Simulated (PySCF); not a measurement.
Run report: Co₂H₆, frequency calculation

Co₂H₆, computed with RKS-based PBE0, Co def2-TZVP, H def2-TZVP; non-relativistic Hamiltonian; density fitting (PySCF 2.14.0).

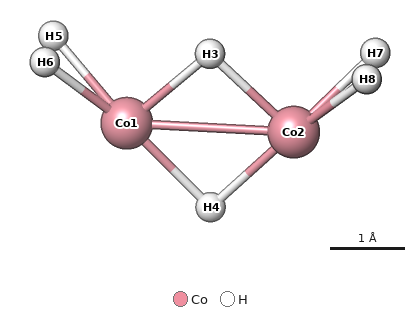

Fig. 1: The structure (ball-and-stick view, seen at a tilt; atoms are numbered from 1 in the order of the input). Sticks mark near contacts. Bond lengths as drawn: Co–Co 2.30 Å and Co–H 1.56 to 1.66 Å.

Key numbers:

- outcome: converged
- total energy: −2768.517694 hartree
- HOMO: −5.23 eV
- LUMO: −2.19 eV
- zero-point energy: 0.047079 hartree
- dipole moment: 0.16 D
- wavenumbers, lowest and highest: 182 and 2756 cm⁻¹
- hardware: 4 threads of Arm Neoverse V1, 24 GiB of memory available, shared host
- wall time: 1.7 min (CPU time 5.4 min)
- peak memory: 2.4 GiB

Input file:
```python
from pyscf import gto, scf, dft
mol = gto.M(atom='''
Co     1.149917    -0.033330    -0.004184
Co    -1.149917    -0.033330    -0.004184
H      0.000000     1.067069     0.133958
H     -0.000000    -1.216870    -0.152764
H      2.218525     0.957607     0.559881
H      2.218525     1.066284    -0.305805
H     -2.218525     0.957607     0.559881
H     -2.218525     1.066284    -0.305805''',
    basis={'Co': 'def2-TZVP', 'H': 'def2-TZVP'},
    charge=0, spin=0)
mf = dft.RKS(mol, xc='PBE0')
mf.grids.atom_grid = (75, 302)
aux = {'Co': 'def2-universal-JKFIT', 'H': 'def2-universal-JKFIT'}
mf = mf.density_fit(auxbasis=aux)
mf.conv_tol = 1e-09
mf.diis_space = 10
mf.max_cycle = 60
mf.verbose = 4
mf.kernel()
```

The script is an equivalent of the set-up of the self-consistent field. The run itself was carried out by a driver, which started from the orbitals of the step before it where there was one and computed the further properties.

Command:
```bash
OMP_NUM_THREADS=4 python axn.py task.json out
```

Log:
```
init E= -2768.51769403237
  HOMO = -0.192286500274445  LUMO = -0.0806229008494057  gap/eV = 3.03852
cycle= 1 E= -2768.51769403232  delta_E= 5e-11  |g|= 2.37e-05  |ddm|= 1.27e-05
  HOMO = -0.192292798573303  LUMO = -0.080628524815987  gap/eV = 3.03854
cycle= 2 E= -2768.51769403133  delta_E= 9.9e-10  |g|= 9.97e-05  |ddm|= 5.09e-05
  HOMO = -0.192287770465902  LUMO = -0.0806240340588475  gap/eV = 3.03853
cycle= 3 E= -2768.51769403239  delta_E= -1.05e-09  |g|= 5.46e-07  |ddm|= 4.07e-05
  HOMO = -0.192287733967528  LUMO = -0.0806240022553828  gap/eV = 3.03852
cycle= 4 E= -2768.51769403239  delta_E= -5e-12  |g|= 4.57e-07  |ddm|= 7.83e-07
  HOMO = -0.192287735252323  LUMO = -0.080624003718035  gap/eV = 3.03852
Extra cycle  E= -2768.51769403239  delta_E= 5.46e-12  |g|= 1.82e-06  |ddm|= 1.31e-06
converged SCF energy = -2768.51769403239
```

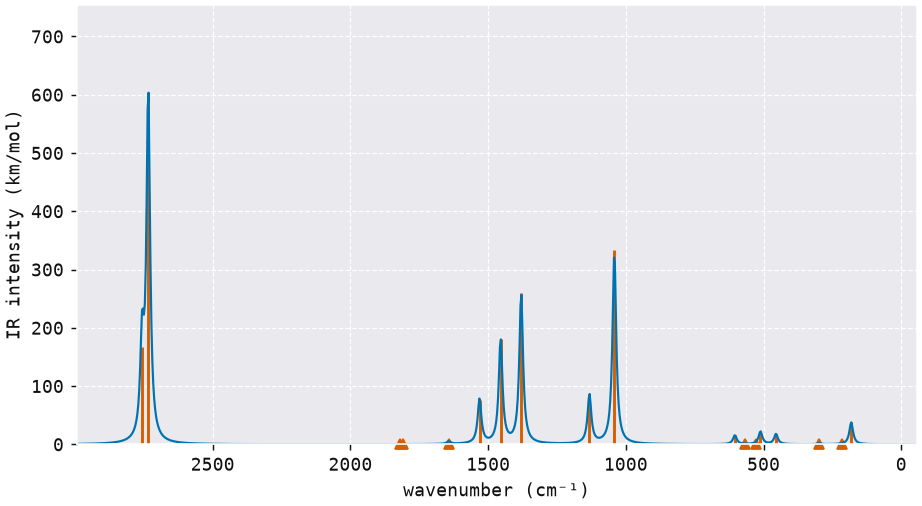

Fig. 2: Harmonic infrared spectrum, unscaled: sticks (degenerate modes added up, dark ones marked on the axis) with a Lorentzian envelope of 16 cm⁻¹ full width, scaled to the tallest stick. 18 modes from 182 to 2756 cm⁻¹, none imaginary. The strongest line is at 2734 cm⁻¹ (603 km/mol).

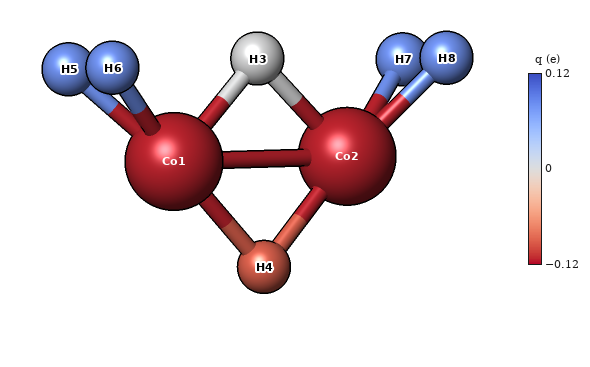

Fig. 3: Mulliken charges, as the colour of each atom (ball-and-stick view, seen at a tilt; atoms are numbered from 1 in the order of the input). By element: Co −0.11 and H −0.09 to +0.08 e.
